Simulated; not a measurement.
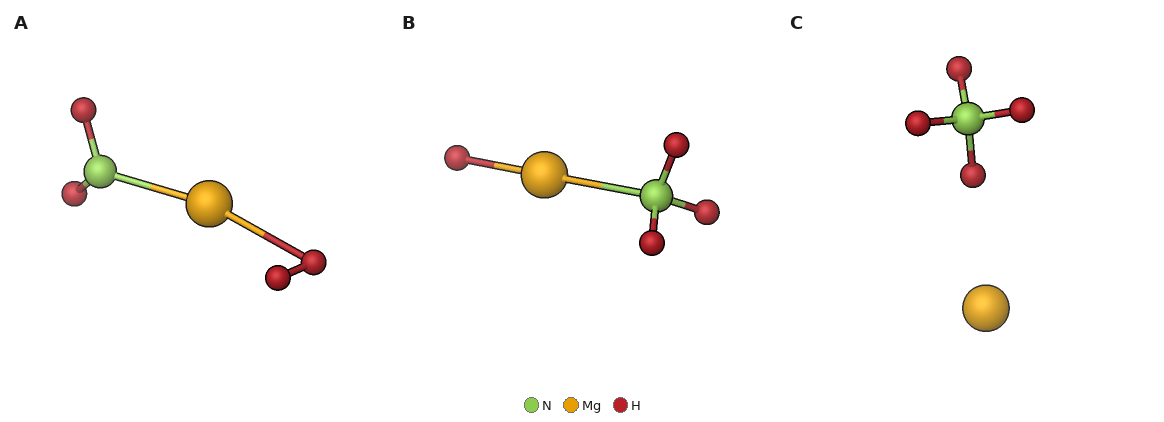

3 stationary structures of one formula. State: charge +1, singlet. Geometries: PBE-D4/def2-SVP. Electronic energies: PBE-D4/def2-SVP, without zero-point energy. No frequency run is at hand to confirm each as a minimum.

Which is lowest in energy, and by how much?

B is lowest (C3v); C lies 65.9 kJ/mol above it, A lies 180.7 kJ/mol above it (Cs).

Timing: 3 timed runs behind this (inputs of 6 atoms) took 4.6 to 7 s of wall time each, on 2 threads of Arm Neoverse V2. The hosts were shared, and the program was a development build.
